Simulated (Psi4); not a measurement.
**Single-point calculation of C₂H₃ClO**

C₂H₃ClO, multiplicity 3, computed with CCSD/cc-pVDZ, UHF (Psi4 1.11).

The run did not end well. The geometry is that of the parent species in another charge or spin state. The geometry comes from this level: PBE0-D4/def2-TZVP.

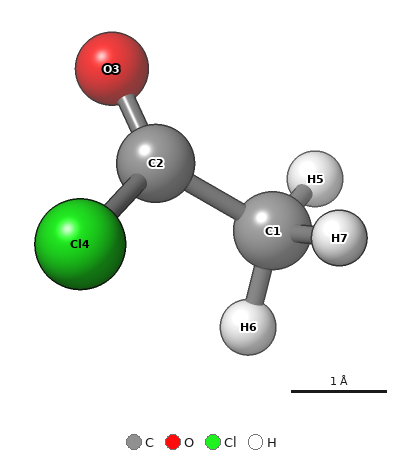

The structure as given in the input (ball-and-stick view, seen at a tilt; atoms are numbered from 1 in the order of the input). Bond lengths as drawn: C–C 1.49 Å, C–Cl 1.79 Å, C–H 1.09 Å and C–O 1.18 Å.

### Input (calc.dat)
```
memory 2200 mb

molecule {
  0 3
  C      0.144710     0.666770     0.108700
  C      0.017280    -0.815930     0.021550
  O      0.681540    -1.630880     0.555040
  Cl    -1.337090    -1.306820    -1.047030
  H      0.973300     0.921250     0.767410
  H     -0.788440     1.089970     0.484050
  H      0.308710     1.075650    -0.889730
  symmetry c1
}

set {
  basis cc-pVDZ
  reference uhf
  puream true
  e_convergence 1e-09
  d_convergence 1e-08
  scf_type pk
  num_frozen_docc 8
  maxiter 100
}

e_tot, wfn = energy("ccsd", return_wfn=True)
```

Launch command:
```bash
psi4 -n 1 calc.dat calc.out
```

### The program's output
```
Psi4 1.11 release

   => Loading Basis Set <=

    Name: CC-PVDZ
    Role: ORBITAL
    Keyword: BASIS

         ---------------------------------------------------------
                                   SCF
                              UHF Reference
                        1 Threads,   2098 MiB Core
         ---------------------------------------------------------

  ==> Geometry <==

    Molecular point group: c1
    Full point group: C1

    Geometry (in Angstrom), charge = 0, multiplicity = 3:

       Center              X                  Y                   Z               Mass
    ------------   -----------------  -----------------  -----------------  -----------------
         C            0.573164909983     1.570285439097     0.439626688400    12.000000000000
         C            0.445734909983     0.087585439097     0.352476688400    12.000000000000
         O            1.109994909983    -0.727364560903     0.885966688400    15.994914619570
         CL          -0.908635090017    -0.403304560903    -0.716103311600    34.968852682000
         H            1.401754909983     1.824765439097     1.098336688400     1.007825032230
         H           -0.359985090017     1.993485439097     0.814976688400     1.007825032230
         H            0.737164909983     1.979165439097    -0.558803311600     1.007825032230

  Running in c1 symmetry.

  Rotational constants: A =      0.34187  B =      0.16617  C =      0.11418 [cm^-1]
  Rotational constants: A =  10249.01137  B =   4981.64567  C =   3422.98382 [MHz]
  Nuclear repulsion =  149.658224700313241

  Charge       = 0
  Multiplicity = 3
  Electrons    = 40
  Nalpha       = 21
  Nbeta        = 19

  ==> Algorithm <==

  SCF Algorithm Type is PK.
  DIIS enabled.
  MOM disabled.
  Fractional occupation disabled.
  Guess Type is SAD.
  Energy threshold   = 1.00e-09
  Density threshold  = 1.00e-08
  Integral threshold = 1.00e-12

  ==> Primary Basis <==

  Basis Set: CC-PVDZ
    Blend: CC-PVDZ
    Number of shells: 35
    Number of basis functions: 75
    Number of Cartesian functions: 79
    Spherical Harmonics?: true
    Max angular momentum: 2

  ==> Integral Setup <==

  Using in-core PK algorithm.
   Calculation information:
      Number of atoms:                   7
      Number of AO shells:              35
      Number of primitives:            131
      Number of atomic orbitals:        79
      Number of basis functions:        75

      Integral cutoff                 1.00e-12
      Number of threads:                 1

  Performing in-core PK
  Using 8125350 doubles for integral storage.
  We computed 197468 shell quartets total.
  Whereas there are 198765 unique shell quartets.

  ==> DiskJK: Disk-Based J/K Matrices <==

    J tasked:                  Yes
    K tasked:                  Yes
    wK tasked:                  No
    Memory [MiB]:             1573
    Schwarz Cutoff:          1E-12

  Minimum eigenvalue in the overlap matrix is 5.3497577234E-03.
  Reciprocal condition number of the overlap matrix is 1.0545634542E-03.
    Using symmetric orthogonalization.

  ==> Pre-Iterations <==

  SCF Guess: Superposition of Atomic Densities via on-the-fly atomic UHF (no occupation information).

   -------------------------
    Irrep   Nso     Nmo
   -------------------------
     A         75      75
   -------------------------
    Total      75      75
   -------------------------

  ==> Iterations <==

                        Total Energy        Delta E     RMS |[F,P]|

   @UHF iter SAD:  -611.23169494282570   -6.11232e+02   0.00000e+00
   @UHF iter   1:  -611.44037833628306   -2.08683e-01   7.52906e-03 ADIIS/DIIS
   @UHF iter   2:  -611.50741927875390   -6.70409e-02   7.41576e-03 ADIIS/DIIS
   @UHF iter   3:  -611.62994362983568   -1.22524e-01   1.06999e-03 ADIIS/DIIS
   @UHF iter   4:  -611.64429441865332   -1.43508e-02   9.45179e-04 ADIIS/DIIS
   @UHF iter   5:  -611.65606065809197   -1.17662e-02   9.42894e-04 ADIIS/DIIS
   @UHF iter   6:  -611.66262470907350   -6.56405e-03   1.01392e-03 ADIIS/DIIS
   @UHF iter   7:  -611.63935071728622    2.32740e-02   6.54983e-04 ADIIS/DIIS
   @UHF iter   8:  -611.62869648359879    1.06542e-02   7.25584e-04 ADIIS/DIIS
   @UHF iter   9:  -611.62481629636329    3.88019e-03   8.80146e-04 ADIIS/DIIS
[... 81 lines of further cycles ...]
   @UHF iter  91:  -611.62433033890670    1.62030e-03   4.89784e-04 ADIIS/DIIS
   @UHF iter  92:  -611.62110508416799    3.22525e-03   2.36796e-04 ADIIS/DIIS
   @UHF iter  93:  -611.62280602607257   -1.70094e-03   2.37257e-04 ADIIS/DIIS
   @UHF iter  94:  -611.62369753456699   -8.91508e-04   1.93751e-04 ADIIS/DIIS
   @UHF iter  95:  -611.62153936374011    2.15817e-03   1.96440e-04 ADIIS/DIIS
   @UHF iter  96:  -611.62367773762537   -2.13837e-03   1.84824e-04 ADIIS/DIIS
   @UHF iter  97:  -611.62286241134086    8.15326e-04   1.25647e-04 ADIIS/DIIS
   @UHF iter  98:  -611.62195179677519    9.10615e-04   1.58864e-04 ADIIS/DIIS
   @UHF iter  99:  -611.62241151918374   -4.59722e-04   1.36302e-04 ADIIS/DIIS
   @UHF iter 100:  -611.62218161877172    2.29900e-04   1.57432e-04 ADIIS/DIIS

PsiException: Could not converge SCF iterations in 100 iterations.

  Failed to converge.

psi4.driver.p4util.exceptions.SCFConvergenceError: Could not converge SCF iterations in 100 iterations.

Printing out the relevant lines from the Psithon --> Python processed input file:
    core.set_global_option("E_CONVERGENCE", 1e-09)
    core.set_global_option("D_CONVERGENCE", 1e-08)
    core.set_global_option("SCF_TYPE", "pk")
    core.set_global_option("NUM_FROZEN_DOCC", 8)
    core.set_global_option("MAXITER", 100)
--> e_tot, wfn = energy("ccsd", return_wfn=True)

!-------------------------------------------------------!
!                                                       !
!  Could not converge SCF iterations in 100 iterations. !
!                                                       !
!-------------------------------------------------------!

    Psi4 run time: 0:00:15.96
```

### Outcome

| quantity | value |
| --- | --- |
| outcome | not converged |
| hardware | 1 thread of Intel Xeon @ 2.50GHz (Skylake/Cascade Lake), 189 GiB of memory available, shared host |
| wall time | 19 s |
| peak memory | 0.35 GiB |

### Diagnosis

The run did not converge: “Could not converge SCF iterations in 100 iterations.” Its last values are not results.
